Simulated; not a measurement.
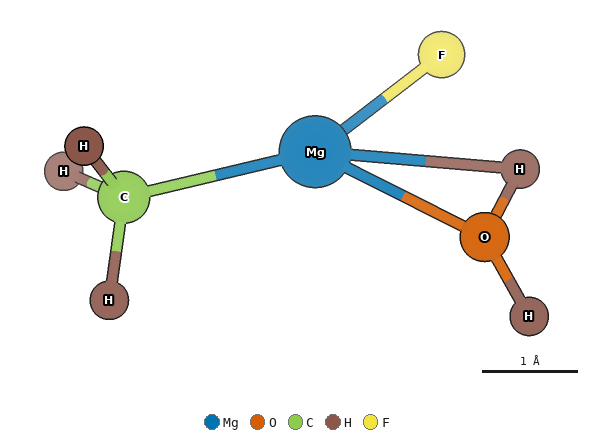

Figure 1. The structure as given in the input (ball-and-stick view, seen at a tilt). Sticks mark near contacts.

# CH₅FMgO: molecular dynamics (part 1 of 3)

CH₅FMgO, computed with RKS PBE-D4/def2-SVP.

It belongs to a series of runs on one base structure; here: dynamics from the highest image of the converged band.

**What the program printed**
```
Engine: dft, aarch64-unknown-linux-gnu
Functional definition: PBE
  parameter kappa = 0.804
  parameter beta = 0.06672455060314922
  exchange = pbe_x(kappa = kappa, mu = beta*pi^2/3)
  correlation = pbe_c(beta = beta)
918 factors; their error is unknown
mean field evaluation 1: about -11298.3722 eV, gradient 8.3e1 eV
mean field evaluation 2: about -11255.9418 eV, gradient 1.5e2 eV
mean field evaluation 4: about -11312.5668 eV, gradient 1.8e1 eV
mean field evaluation 8: about -11313.1473 eV, gradient 1.3e-1 eV
mean field evaluation 16: about -11313.1062 eV, gradient 2.2e-5 eV
mean field -11313.10622328 eV, -415.7489854066 hartree, gradient 2.2e-5 eV, S^2 0.000000; 0 other end points of the search recorded, 0 dependent functions left out
the calculation of the forces begins
reference -11313.10627823 eV, -415.7489874262 hartree; 20, 20 occupied and 65, 65 virtual orbitals, 918 factors
md step     0: t =     0.00 fs  T =   300.0 K  F+E_penalty+E_count = -11313.20335054 eV  E_kin = 0.271446 eV  conserved = -11312.93190454 eV  (25 SCF iters)
these checks for a lower state are left out or cut short: starts, cluster_reference, orbital_swaps, neighbouring_geometries, increment
918 factors; their error is unknown
mean field -11313.09854091 eV, -415.7487030848 hartree, gradient 1.4e-5 eV, S^2 0.000000; 0 other end points of the search recorded, 0 dependent functions left out
the calculation of the forces begins
reference -11313.09859590 eV, -415.7487051057 hartree; 20, 20 occupied and 65, 65 virtual orbitals, 918 factors
md step     1: t =     0.50 fs  T =   291.5 K  F+E_penalty+E_count = -11313.19563729 eV  E_kin = 0.263781 eV  conserved = -11312.93185655 eV  (28 SCF iters, 13 dispersion substeps)
[... from here on the SCF iterations and repeated set-up lines of each step are left out, up to the last step ...]
md step     2: t =     1.00 fs  T =   268.5 K  F+E_penalty+E_count = -11313.17445450 eV  E_kin = 0.242950 eV  conserved = -11312.93150478 eV  (28 SCF iters, 13 dispersion substeps)
md step     3: t =     1.50 fs  T =   237.3 K  F+E_penalty+E_count = -11313.14566410 eV  E_kin = 0.214733 eV  conserved = -11312.93093083 eV  (28 SCF iters, 13 dispersion substeps)
md step     4: t =     2.00 fs  T =   207.8 K  F+E_penalty+E_count = -11313.11839154 eV  E_kin = 0.188034 eV  conserved = -11312.93035780 eV  (28 SCF iters, 13 dispersion substeps)
md step     5: t =     2.50 fs  T =   189.5 K  F+E_penalty+E_count = -11313.10156189 eV  E_kin = 0.171507 eV  conserved = -11312.93005532 eV  (27 SCF iters, 13 dispersion substeps)
md step     6: t =     3.00 fs  T =   187.5 K  F+E_penalty+E_count = -11313.09984348 eV  E_kin = 0.169672 eV  conserved = -11312.93017124 eV  (27 SCF iters, 13 dispersion substeps)
md step     7: t =     3.50 fs  T =   199.8 K  F+E_penalty+E_count = -11313.11145097 eV  E_kin = 0.180823 eV  conserved = -11312.93062778 eV  (28 SCF iters, 13 dispersion substeps)
md step     8: t =     4.00 fs  T =   218.9 K  F+E_penalty+E_count = -11313.12928988 eV  E_kin = 0.198108 eV  conserved = -11312.93118193 eV  (27 SCF iters, 13 dispersion substeps)
md step     9: t =     4.50 fs  T =   235.4 K  F+E_penalty+E_count = -11313.14458424 eV  E_kin = 0.212995 eV  conserved = -11312.93158900 eV  (27 SCF iters, 13 dispersion substeps)
md step    10: t =     5.00 fs  T =   241.9 K  F+E_penalty+E_count = -11313.15063037 eV  E_kin = 0.218906 eV  conserved = -11312.93172433 eV  (27 SCF iters, 13 dispersion substeps)
md step    11: t =     5.50 fs  T =   235.7 K  F+E_penalty+E_count = -11313.14483540 eV  E_kin = 0.213237 eV  conserved = -11312.93159800 eV  (27 SCF iters, 13 dispersion substeps)
md step    12: t =     6.00 fs  T =   218.2 K  F+E_penalty+E_count = -11313.12871660 eV  E_kin = 0.197416 eV  conserved = -11312.93130078 eV  (27 SCF iters, 13 dispersion substeps)
md step    13: t =     6.50 fs  T =   194.1 K  F+E_penalty+E_count = -11313.10659497 eV  E_kin = 0.175652 eV  conserved = -11312.93094331 eV  (27 SCF iters, 13 dispersion substeps)
md step    14: t =     7.00 fs  T =   169.4 K  F+E_penalty+E_count = -11313.08389644 eV  E_kin = 0.153278 eV  conserved = -11312.93061830 eV  (27 SCF iters, 13 dispersion substeps)
md step    15: t =     7.50 fs  T =   149.5 K  F+E_penalty+E_count = -11313.06566946 eV  E_kin = 0.135283 eV  conserved = -11312.93038683 eV  (28 SCF iters, 13 dispersion substeps)
md step    16: t =     8.00 fs  T =   138.5 K  F+E_penalty+E_count = -11313.05557028 eV  E_kin = 0.125291 eV  conserved = -11312.93027941 eV  (27 SCF iters, 13 dispersion substeps)
md step    17: t =     8.50 fs  T =   138.2 K  F+E_penalty+E_count = -11313.05532747 eV  E_kin = 0.125023 eV  conserved = -11312.93030423 eV  (27 SCF iters, 13 dispersion substeps)
md step    18: t =     9.00 fs  T =   148.2 K  F+E_penalty+E_count = -11313.06457994 eV  E_kin = 0.134125 eV  conserved = -11312.93045480 eV  (26 SCF iters, 13 dispersion substeps)
md step    19: t =     9.50 fs  T =   166.1 K  F+E_penalty+E_count = -11313.08097520 eV  E_kin = 0.150262 eV  conserved = -11312.93071294 eV  (28 SCF iters, 13 dispersion substeps)
md step    20: t =    10.00 fs  T =   187.3 K  F+E_penalty+E_count = -11313.10048332 eV  E_kin = 0.169439 eV  conserved = -11312.93104459 eV  (28 SCF iters, 13 dispersion substeps)
md step    21: t =    10.50 fs  T =   206.2 K  F+E_penalty+E_count = -11313.11798407 eV  E_kin = 0.186593 eV  conserved = -11312.93139115 eV  (28 SCF iters, 13 dispersion substeps)
md step    22: t =    11.00 fs  T =   217.3 K  F+E_penalty+E_count = -11313.12824162 eV  E_kin = 0.196577 eV  conserved = -11312.93166433 eV  (28 SCF iters, 13 dispersion substeps)
md step    23: t =    11.50 fs  T =   216.1 K  F+E_penalty+E_count = -11313.12731088 eV  E_kin = 0.195553 eV  conserved = -11312.93175788 eV  (28 SCF iters, 13 dispersion substeps)
md step    24: t =    12.00 fs  T =   201.8 K  F+E_penalty+E_count = -11313.11415313 eV  E_kin = 0.182565 eV  conserved = -11312.93158842 eV  (28 SCF iters, 13 dispersion substeps)
md step    25: t =    12.50 fs  T =   177.6 K  F+E_penalty+E_count = -11313.09181551 eV  E_kin = 0.160655 eV  conserved = -11312.93116014 eV  (28 SCF iters, 13 dispersion substeps)
md step    26: t =    13.00 fs  T =   151.0 K  F+E_penalty+E_count = -11313.06722270 eV  E_kin = 0.136610 eV  conserved = -11312.93061255 eV  (28 SCF iters, 13 dispersion substeps)
md step    27: t =    13.50 fs  T =   131.3 K  F+E_penalty+E_count = -11313.04895069 eV  E_kin = 0.118764 eV  conserved = -11312.93018690 eV  (28 SCF iters, 13 dispersion substeps)
md step    28: t =    14.00 fs  T =   125.4 K  F+E_penalty+E_count = -11313.04356548 eV  E_kin = 0.113472 eV  conserved = -11312.93009353 eV  (28 SCF iters, 13 dispersion substeps)
md step    29: t =    14.50 fs  T =   135.0 K  F+E_penalty+E_count = -11313.05249227 eV  E_kin = 0.122122 eV  conserved = -11312.93037033 eV  (28 SCF iters, 13 dispersion substeps)
md step    30: t =    15.00 fs  T =   155.4 K  F+E_penalty+E_count = -11313.07144781 eV  E_kin = 0.140587 eV  conserved = -11312.93086101 eV  (28 SCF iters, 13 dispersion substeps)
md step    31: t =    15.50 fs  T =   178.4 K  F+E_penalty+E_count = -11313.09274864 eV  E_kin = 0.161417 eV  conserved = -11312.93133154 eV  (29 SCF iters, 13 dispersion substeps)
md step    32: t =    16.00 fs  T =   195.9 K  F+E_penalty+E_count = -11313.10884296 eV  E_kin = 0.177233 eV  conserved = -11312.93160966 eV  (29 SCF iters, 13 dispersion substeps)
md step    33: t =    16.50 fs  T =   202.7 K  F+E_penalty+E_count = -11313.11501880 eV  E_kin = 0.183376 eV  conserved = -11312.93164315 eV  (29 SCF iters, 13 dispersion substeps)
md step    34: t =    17.00 fs  T =   197.7 K  F+E_penalty+E_count = -11313.11034692 eV  E_kin = 0.178873 eV  conserved = -11312.93147425 eV  (29 SCF iters, 13 dispersion substeps)
md step    35: t =    17.50 fs  T =   183.4 K  F+E_penalty+E_count = -11313.09714813 eV  E_kin = 0.165962 eV  conserved = -11312.93118614 eV  (29 SCF iters, 13 dispersion substeps)
md step    36: t =    18.00 fs  T =   164.5 K  F+E_penalty+E_count = -11313.07975088 eV  E_kin = 0.148887 eV  conserved = -11312.93086381 eV  (29 SCF iters, 13 dispersion substeps)
md step    37: t =    18.50 fs  T =   146.5 K  F+E_penalty+E_count = -11313.06314998 eV  E_kin = 0.132573 eV  conserved = -11312.93057711 eV  (26 SCF iters, 13 dispersion substeps)
md step    38: t =    19.00 fs  T =   134.3 K  F+E_penalty+E_count = -11313.05186175 eV  E_kin = 0.121484 eV  conserved = -11312.93037766 eV  (29 SCF iters, 13 dispersion substeps)
md step    39: t =    19.50 fs  T =   131.3 K  F+E_penalty+E_count = -11313.04905813 eV  E_kin = 0.118758 eV  conserved = -11312.93029998 eV  (29 SCF iters, 13 dispersion substeps)
md step    40: t =    20.00 fs  T =   138.8 K  F+E_penalty+E_count = -11313.05598487 eV  E_kin = 0.125623 eV  conserved = -11312.93036174 eV  (29 SCF iters, 13 dispersion substeps)
md step    41: t =    20.50 fs  T =   156.0 K  F+E_penalty+E_count = -11313.07166997 eV  E_kin = 0.141108 eV  conserved = -11312.93056177 eV  (29 SCF iters, 13 dispersion substeps)
md step    42: t =    21.00 fs  T =   179.1 K  F+E_penalty+E_count = -11313.09295922 eV  E_kin = 0.162084 eV  conserved = -11312.93087502 eV  (29 SCF iters, 13 dispersion substeps)
md step    43: t =    21.50 fs  T =   203.0 K  F+E_penalty+E_count = -11313.11495398 eV  E_kin = 0.183708 eV  conserved = -11312.93124622 eV  (29 SCF iters, 13 dispersion substeps)
md step    44: t =    22.00 fs  T =   221.4 K  F+E_penalty+E_count = -11313.13193886 eV  E_kin = 0.200353 eV  conserved = -11312.93158586 eV  (29 SCF iters, 13 dispersion substeps)
md step    45: t =    22.50 fs  T =   228.8 K  F+E_penalty+E_count = -11313.13882682 eV  E_kin = 0.207047 eV  conserved = -11312.93177968 eV  (28 SCF iters, 13 dispersion substeps)
md step    46: t =    23.00 fs  T =   222.4 K  F+E_penalty+E_count = -11313.13293779 eV  E_kin = 0.201216 eV  conserved = -11312.93172167 eV  (28 SCF iters, 13 dispersion substeps)
md step    47: t =    23.50 fs  T =   203.6 K  F+E_penalty+E_count = -11313.11555809 eV  E_kin = 0.184182 eV  conserved = -11312.93137639 eV  (28 SCF iters, 13 dispersion substeps)
md step    48: t =    24.00 fs  T =   178.5 K  F+E_penalty+E_count = -11313.09235062 eV  E_kin = 0.161511 eV  conserved = -11312.93083915 eV  (28 SCF iters, 13 dispersion substeps)
md step    49: t =    24.50 fs  T =   156.3 K  F+E_penalty+E_count = -11313.07177566 eV  E_kin = 0.141442 eV  conserved = -11312.93033399 eV  (28 SCF iters, 13 dispersion substeps)
md step    50: t =    25.00 fs  T =   145.4 K  F+E_penalty+E_count = -11313.06165102 eV  E_kin = 0.131545 eV  conserved = -11312.93010602 eV  (28 SCF iters, 13 dispersion substeps)
md step    51: t =    25.50 fs  T =   149.4 K  F+E_penalty+E_count = -11313.06548620 eV  E_kin = 0.135223 eV  conserved = -11312.93026356 eV  (28 SCF iters, 13 dispersion substeps)
md step    52: t =    26.00 fs  T =   166.0 K  F+E_penalty+E_count = -11313.08087480 eV  E_kin = 0.150170 eV  conserved = -11312.93070508 eV  (28 SCF iters, 13 dispersion substeps)
md step    53: t =    26.50 fs  T =   187.6 K  F+E_penalty+E_count = -11313.10098347 eV  E_kin = 0.169782 eV  conserved = -11312.93120104 eV  (28 SCF iters, 13 dispersion substeps)
md step    54: t =    27.00 fs  T =   206.1 K  F+E_penalty+E_count = -11313.11798657 eV  E_kin = 0.186442 eV  conserved = -11312.93154450 eV  (28 SCF iters, 13 dispersion substeps)
md step    55: t =    27.50 fs  T =   215.1 K  F+E_penalty+E_count = -11313.12625547 eV  E_kin = 0.194610 eV  conserved = -11312.93164501 eV  (28 SCF iters, 13 dispersion substeps)
md step    56: t =    28.00 fs  T =   212.6 K  F+E_penalty+E_count = -11313.12386280 eV  E_kin = 0.192337 eV  conserved = -11312.93152572 eV  (26 SCF iters, 13 dispersion substeps)
md step    57: t =    28.50 fs  T =   200.1 K  F+E_penalty+E_count = -11313.11235252 eV  E_kin = 0.181083 eV  conserved = -11312.93126926 eV  (29 SCF iters, 13 dispersion substeps)
md step    58: t =    29.00 fs  T =   181.9 K  F+E_penalty+E_count = -11313.09552889 eV  E_kin = 0.164562 eV  conserved = -11312.93096670 eV  (29 SCF iters, 13 dispersion substeps)
md step    59: t =    29.50 fs  T =   162.9 K  F+E_penalty+E_count = -11313.07804224 eV  E_kin = 0.147352 eV  conserved = -11312.93069026 eV  (28 SCF iters, 13 dispersion substeps)
md step    60: t =    30.00 fs  T =   147.8 K  F+E_penalty+E_count = -11313.06421956 eV  E_kin = 0.133732 eV  conserved = -11312.93048712 eV  (28 SCF iters, 13 dispersion substeps)
md step    61: t =    30.50 fs  T =   140.2 K  F+E_penalty+E_count = -11313.05727175 eV  E_kin = 0.126888 eV  conserved = -11312.93038385 eV  (28 SCF iters, 13 dispersion substeps)
md step    62: t =    31.00 fs  T =   142.0 K  F+E_penalty+E_count = -11313.05883303 eV  E_kin = 0.128440 eV  conserved = -11312.93039333 eV  (28 SCF iters, 13 dispersion substeps)
md step    63: t =    31.50 fs  T =   152.8 K  F+E_penalty+E_count = -11313.06873894 eV  E_kin = 0.138220 eV  conserved = -11312.93051851 eV  (29 SCF iters, 13 dispersion substeps)
md step    64: t =    32.00 fs  T =   170.5 K  F+E_penalty+E_count = -11313.08498649 eV  E_kin = 0.154235 eV  conserved = -11312.93075109 eV  (29 SCF iters, 13 dispersion substeps)
md step    65: t =    32.50 fs  T =   191.0 K  F+E_penalty+E_count = -11313.10390241 eV  E_kin = 0.172839 eV  conserved = -11312.93106315 eV  (29 SCF iters, 13 dispersion substeps)
md step    66: t =    33.00 fs  T =   209.1 K  F+E_penalty+E_count = -11313.12063756 eV  E_kin = 0.189241 eV  conserved = -11312.93139681 eV  (29 SCF iters, 13 dispersion substeps)
md step    67: t =    33.50 fs  T =   219.3 K  F+E_penalty+E_count = -11313.13013150 eV  E_kin = 0.198472 eV  conserved = -11312.93165968 eV  (28 SCF iters, 13 dispersion substeps)
md step    68: t =    34.00 fs  T =   217.5 K  F+E_penalty+E_count = -11313.12857449 eV  E_kin = 0.196832 eV  conserved = -11312.93174200 eV  (28 SCF iters, 13 dispersion substeps)
md step    69: t =    34.50 fs  T =   202.8 K  F+E_penalty+E_count = -11313.11506387 eV  E_kin = 0.183498 eV  conserved = -11312.93156553 eV  (28 SCF iters, 13 dispersion substeps)
md step    70: t =    35.00 fs  T =   178.6 K  F+E_penalty+E_count = -11313.09270451 eV  E_kin = 0.161556 eV  conserved = -11312.93114853 eV  (28 SCF iters, 13 dispersion substeps)
md step    71: t =    35.50 fs  T =   152.0 K  F+E_penalty+E_count = -11313.06820430 eV  E_kin = 0.137564 eV  conserved = -11312.93063989 eV  (28 SCF iters, 13 dispersion substeps)
md step    72: t =    36.00 fs  T =   131.8 K  F+E_penalty+E_count = -11313.04953717 eV  E_kin = 0.119271 eV  conserved = -11312.93026587 eV  (28 SCF iters, 13 dispersion substeps)
md step    73: t =    36.50 fs  T =   124.1 K  F+E_penalty+E_count = -11313.04252002 eV  E_kin = 0.112321 eV  conserved = -11312.93019885 eV  (28 SCF iters, 13 dispersion substeps)
md step    74: t =    37.00 fs  T =   130.2 K  F+E_penalty+E_count = -11313.04822803 eV  E_kin = 0.117780 eV  conserved = -11312.93044780 eV  (28 SCF iters, 13 dispersion substeps)
md step    75: t =    37.50 fs  T =   145.8 K  F+E_penalty+E_count = -11313.06282991 eV  E_kin = 0.131963 eV  conserved = -11312.93086661 eV  (26 SCF iters, 13 dispersion substeps)
md step    76: t =    38.00 fs  T =   164.1 K  F+E_penalty+E_count = -11313.07974402 eV  E_kin = 0.148482 eV  conserved = -11312.93126243 eV  (28 SCF iters, 13 dispersion substeps)
md step    77: t =    38.50 fs  T =   178.0 K  F+E_penalty+E_count = -11313.09257213 eV  E_kin = 0.161072 eV  conserved = -11312.93150010 eV  (28 SCF iters, 13 dispersion substeps)
md step    78: t =    39.00 fs  T =   183.1 K  F+E_penalty+E_count = -11313.09725020 eV  E_kin = 0.165713 eV  conserved = -11312.93153742 eV  (28 SCF iters, 13 dispersion substeps)
md step    79: t =    39.50 fs  T =   178.4 K  F+E_penalty+E_count = -11313.09282009 eV  E_kin = 0.161418 eV  conserved = -11312.93140242 eV  (29 SCF iters, 13 dispersion substeps)
md step    80: t =    40.00 fs  T =   165.7 K  F+E_penalty+E_count = -11313.08108928 eV  E_kin = 0.149933 eV  conserved = -11312.93115634 eV  (29 SCF iters, 13 dispersion substeps)
md step    81: t =    40.50 fs  T =   149.0 K  F+E_penalty+E_count = -11313.06571403 eV  E_kin = 0.134846 eV  conserved = -11312.93086777 eV  (29 SCF iters, 13 dispersion substeps)
md step    82: t =    41.00 fs  T =   133.2 K  F+E_penalty+E_count = -11313.05111547 eV  E_kin = 0.120515 eV  conserved = -11312.93060060 eV  (29 SCF iters, 13 dispersion substeps)
md step    83: t =    41.50 fs  T =   122.7 K  F+E_penalty+E_count = -11313.04144332 eV  E_kin = 0.111035 eV  conserved = -11312.93040864 eV  (29 SCF iters, 13 dispersion substeps)
md step    84: t =    42.00 fs  T =   120.9 K  F+E_penalty+E_count = -11313.03969304 eV  E_kin = 0.109361 eV  conserved = -11312.93033216 eV  (29 SCF iters, 13 dispersion substeps)
md step    85: t =    42.50 fs  T =   128.9 K  F+E_penalty+E_count = -11313.04705151 eV  E_kin = 0.116658 eV  conserved = -11312.93039307 eV  (28 SCF iters, 13 dispersion substeps)
md step    86: t =    43.00 fs  T =   145.8 K  F+E_penalty+E_count = -11313.06255084 eV  E_kin = 0.131961 eV  conserved = -11312.93058988 eV  (29 SCF iters, 13 dispersion substeps)
md step    87: t =    43.50 fs  T =   168.2 K  F+E_penalty+E_count = -11313.08310981 eV  E_kin = 0.152216 eV  conserved = -11312.93089344 eV  (29 SCF iters, 13 dispersion substeps)
md step    88: t =    44.00 fs  T =   191.0 K  F+E_penalty+E_count = -11313.10403005 eV  E_kin = 0.172787 eV  conserved = -11312.93124340 eV  (29 SCF iters, 13 dispersion substeps)
md step    89: t =    44.50 fs  T =   208.3 K  F+E_penalty+E_count = -11313.11998717 eV  E_kin = 0.188438 eV  conserved = -11312.93154936 eV  (28 SCF iters, 13 dispersion substeps)
md step    90: t =    45.00 fs  T =   215.3 K  F+E_penalty+E_count = -11313.12647060 eV  E_kin = 0.194766 eV  conserved = -11312.93170422 eV  (28 SCF iters, 13 dispersion substeps)
md step    91: t =    45.50 fs  T =   209.8 K  F+E_penalty+E_count = -11313.12142527 eV  E_kin = 0.189804 eV  conserved = -11312.93162107 eV  (29 SCF iters, 13 dispersion substeps)
md step    92: t =    46.00 fs  T =   193.7 K  F+E_penalty+E_count = -11313.10651610 eV  E_kin = 0.175228 eV  conserved = -11312.93128786 eV  (29 SCF iters, 13 dispersion substeps)
md step    93: t =    46.50 fs  T =   172.8 K  F+E_penalty+E_count = -11313.08718928 eV  E_kin = 0.156377 eV  conserved = -11312.93081212 eV  (29 SCF iters, 13 dispersion substeps)
md step    94: t =    47.00 fs  T =   155.3 K  F+E_penalty+E_count = -11313.07093537 eV  E_kin = 0.140536 eV  conserved = -11312.93039947 eV  (26 SCF iters, 13 dispersion substeps)
md step    95: t =    47.50 fs  T =   148.0 K  F+E_penalty+E_count = -11313.06415069 eV  E_kin = 0.133905 eV  conserved = -11312.93024612 eV  (29 SCF iters, 13 dispersion substeps)
md step    96: t =    48.00 fs  T =   153.4 K  F+E_penalty+E_count = -11313.06920189 eV  E_kin = 0.138789 eV  conserved = -11312.93041316 eV  (29 SCF iters, 13 dispersion substeps)
md step    97: t =    48.50 fs  T =   168.8 K  F+E_penalty+E_count = -11313.08350724 eV  E_kin = 0.152715 eV  conserved = -11312.93079271 eV  (29 SCF iters, 13 dispersion substeps)
md step    98: t =    49.00 fs  T =   187.8 K  F+E_penalty+E_count = -11313.10112650 eV  E_kin = 0.169933 eV  conserved = -11312.93119349 eV  (29 SCF iters, 13 dispersion substeps)
md step    99: t =    49.50 fs  T =   203.6 K  F+E_penalty+E_count = -11313.11564176 eV  E_kin = 0.184181 eV  conserved = -11312.93146028 eV  (29 SCF iters, 13 dispersion substeps)
md step   100: t =    50.00 fs  T =   211.1 K  F+E_penalty+E_count = -11313.12258044 eV  E_kin = 0.191046 eV  conserved = -11312.93153410 eV  (29 SCF iters, 13 dispersion substeps)
md step   101: t =    50.50 fs  T =   208.9 K  F+E_penalty+E_count = -11313.12043513 eV  E_kin = 0.188996 eV  conserved = -11312.93143886 eV  (30 SCF iters, 13 dispersion substeps)
md step   102: t =    51.00 fs  T =   198.0 K  F+E_penalty+E_count = -11313.11040408 eV  E_kin = 0.179167 eV  conserved = -11312.93123667 eV  (30 SCF iters, 13 dispersion substeps)
md step   103: t =    51.50 fs  T =   181.8 K  F+E_penalty+E_count = -11313.09547883 eV  E_kin = 0.164486 eV  conserved = -11312.93099257 eV  (29 SCF iters, 13 dispersion substeps)
md step   104: t =    52.00 fs  T =   164.3 K  F+E_penalty+E_count = -11313.07942568 eV  E_kin = 0.148667 eV  conserved = -11312.93075905 eV  (30 SCF iters, 13 dispersion substeps)
md step   105: t =    52.50 fs  T =   149.6 K  F+E_penalty+E_count = -11313.06592525 eV  E_kin = 0.135350 eV  conserved = -11312.93057505 eV  (29 SCF iters, 13 dispersion substeps)
md step   106: t =    53.00 fs  T =   140.9 K  F+E_penalty+E_count = -11313.05791479 eV  E_kin = 0.127445 eV  conserved = -11312.93046977 eV  (29 SCF iters, 13 dispersion substeps)
```

The PBE-D4/def2-SVP dynamics run behind this (9 atoms in its input) took 6.4 min of wall time on 2 threads of Arm Neoverse N1, with a peak memory of 0.12 GiB. Command: `dft run input.yaml --threads 2 --pin off --max-ram 3072MiB --backend cpu --events-out ev --progress --plain --runs-dir out`. The host was shared, and the program was a development build.
